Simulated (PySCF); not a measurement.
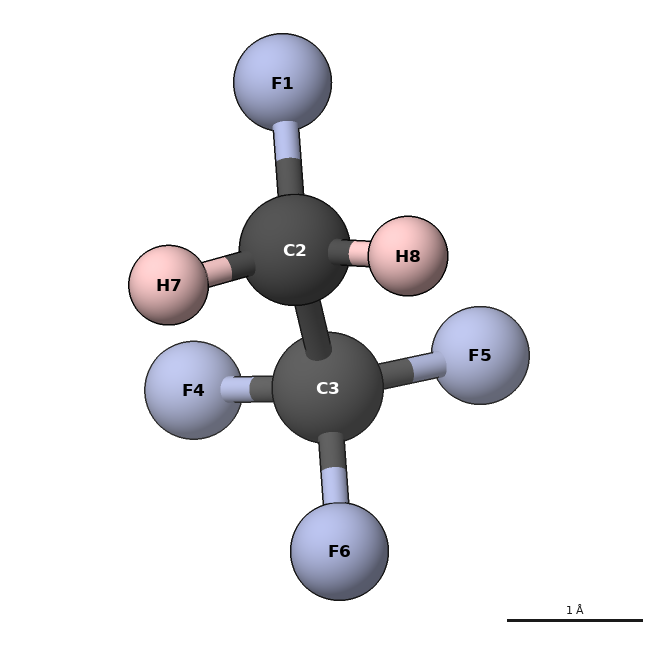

Orthographic view with a scale bar. The geometry was computed by an optimisation with PBE0-D3(BJ)/def2-SVP. No frequency run is at hand to confirm it as a minimum.

Write Cartesian coordinates in Å in the frame of the picture: x to the right, y up, z towards the viewer, origin at the mean of the atomic positions.

```xyz
8
C2H2F4
F   -0.22   1.76   0.04
C   -0.13   0.52   0.58
C    0.12  -0.50  -0.51
F   -0.88  -0.52  -1.39
F    1.25  -0.26  -1.16
F    0.20  -1.72   0.05
H   -1.06   0.26   1.10
H    0.71   0.47   1.29
```

Run time: the PBE0-D3(BJ)/def2-SVP geometry optimisation behind this (8 atoms in its input) took 19 s of wall time on one thread (processor not recorded).
